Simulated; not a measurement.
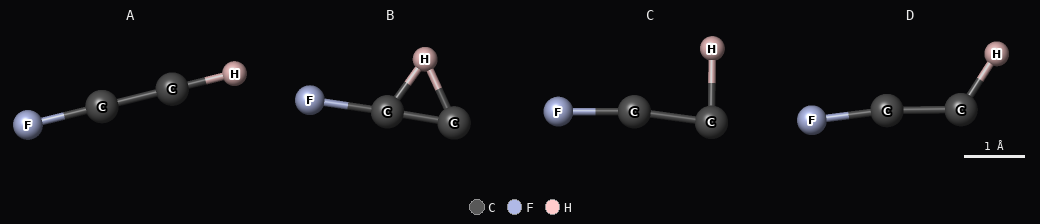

4 geometries from one relaxation of C2HF, in shuffled order. Style: ball-and-stick. Shown face on.

The run prepares an end point of a later path (hydrogen shift) calculation, from a guessed geometry.

Method: RKS PBE-D4/def2-SVP. (no spin polarisation; force threshold 0.02 eV/Å; at most 50 steps)

Put them in the order of the run, from the start to the converged end.

Answer. B, C, D, A. They are steps 0, 5, 7, 12, at +80.1 kcal/mol, +37.1 kcal/mol, +12.0 kcal/mol relative to the last. The energy falls by 80.1 kcal/mol in 12 geometry steps. Largest force component: 15 eV/Å at the start, 0.00064 eV/Å at the end. The largest move after the best rigid fit is that of the H atom, 1.19 Å. Largest moves by element: H 1.19 Å, C 0.68 Å, F 0.56 Å. Near-neighbour distances that change, for instance: C–H 1.090 → 2.296 Å, C–H 1.179 → 1.079 Å, C–C 1.135 → 1.217 Å, C–F 1.317 → 1.282 Å. Bonds break: C–H (1.09 → 2.30 Å). Bond angles that change, for instance: C–C–H 56.1° → 180.0°. The run took of the order of 12 core-seconds on a shared host.
